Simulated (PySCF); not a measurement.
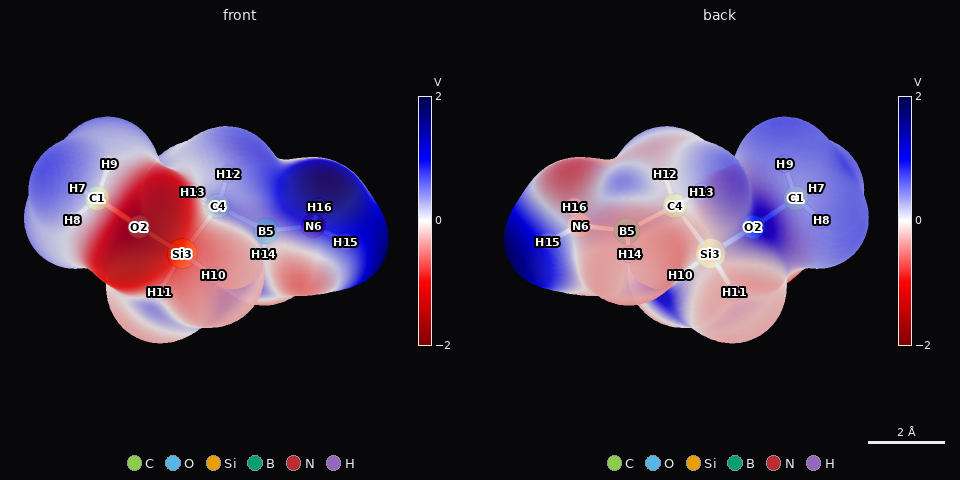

C2H10BNOSi. The molecular electrostatic potential painted on the density surface at 0.002 e/bohr³, seen from the front and from behind; red is negative and blue positive.

Geometry: GFN2-xTB, NEB image 0 of 0 to 8.

Theory: PBE0/pcSseg-1, SCF density, gas phase, non-relativistic in PySCF.

```xyz
16

C     2.9314   -0.2767    0.2991
O     2.0233    0.6275   -0.2494
Si    0.5316    0.3566   -0.8511
C    -0.6578   -0.3995    0.4280
B    -2.1484   -0.3724   -0.0808
N    -2.9833    0.6690    0.2822
H     3.8331    0.2734    0.5734
H     3.1941   -1.0532   -0.4243
H     2.5201   -0.7559    1.1916
H     0.2194    1.7372   -1.2050
H     0.6074   -0.5252   -2.0254
H    -0.5439    0.1591    1.3600
H    -0.3349   -1.4219    0.6344
H    -2.5761   -1.2060   -0.7875
H    -3.9338    0.7688   -0.0309
H    -2.6898    1.4282    0.8744
```

> Where is the surface potential most negative and most positive?

The most negative region (about −1.6 V) lies over O2, the most positive (about +1.8 V) over H15 and H16. O2 is a likely acceptor of a hydrogen bond.

> How polar is the molecule by this calculation?

Its dipole moment is 1.63 D.

Run time: the PBE0/pcSseg-1 NMR shielding run behind this (16 atoms in its input) took 36 s of wall time on one thread of Arm Neoverse N1, with a peak memory of 0.74 GiB. The host was shared with other jobs.
